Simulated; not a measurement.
```sh
dft run in.yaml --threads 2 --pin off --events-out ev --progress --plain --max-ram 4352MiB
```

```yaml
crystal:
  periodic: [false, false, false]
  atoms:
    - {symbol: C, position_ang: [0.125426, 0.467841, 0.167770]}
    - {symbol: C, position_ang: [-0.269480, -0.623704, -0.168929]}
    - {symbol: Si, position_ang: [0.517754, 2.194714, 0.816741]}
    - {symbol: N, position_ang: [-0.695054, -1.893559, -0.574013]}
    - {symbol: H, position_ang: [1.846687, 2.160021, 0.086831]}
    - {symbol: H, position_ang: [-0.572859, -2.578558, 0.184523]}
    - {symbol: H, position_ang: [-0.165147, -2.237680, -1.386875]}
    - {symbol: H, position_ang: [-1.693184, -1.896472, -0.826154]}
basis:
  gaussian: {orbitals: def2-TZVPP}
total_charge: 1
hamiltonian: {xc: pbe0, dispersion: d4}
output: {orbitals: {seedname: orbitals}}
```

What structure does this define?

The species is C2H4NSi(+). Coordination: 2 C linear; 1 Si bent; 1 N tetrahedral.

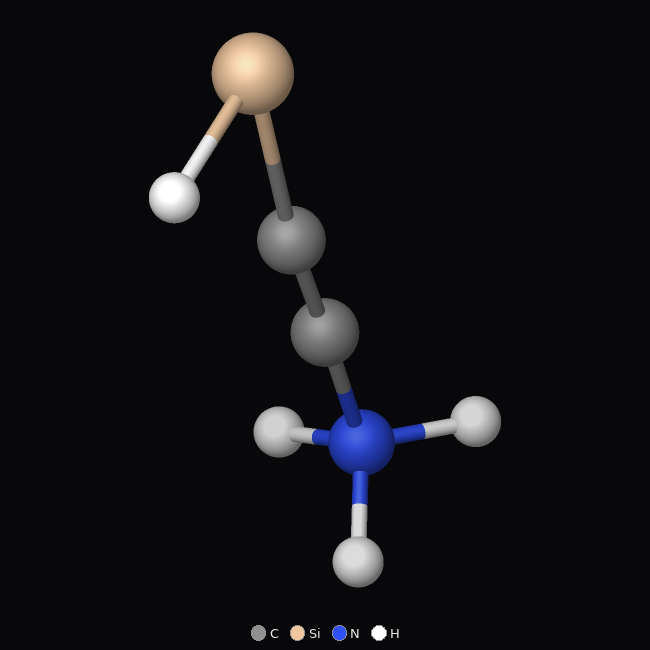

The PBE0-D4/def2-TZVPP run behind this (8 atoms in its input) needed 3.1 s of wall time on 2 threads of Intel Xeon Platinum 8259CL. The host was shared, so the time is rough. The program was a development build.
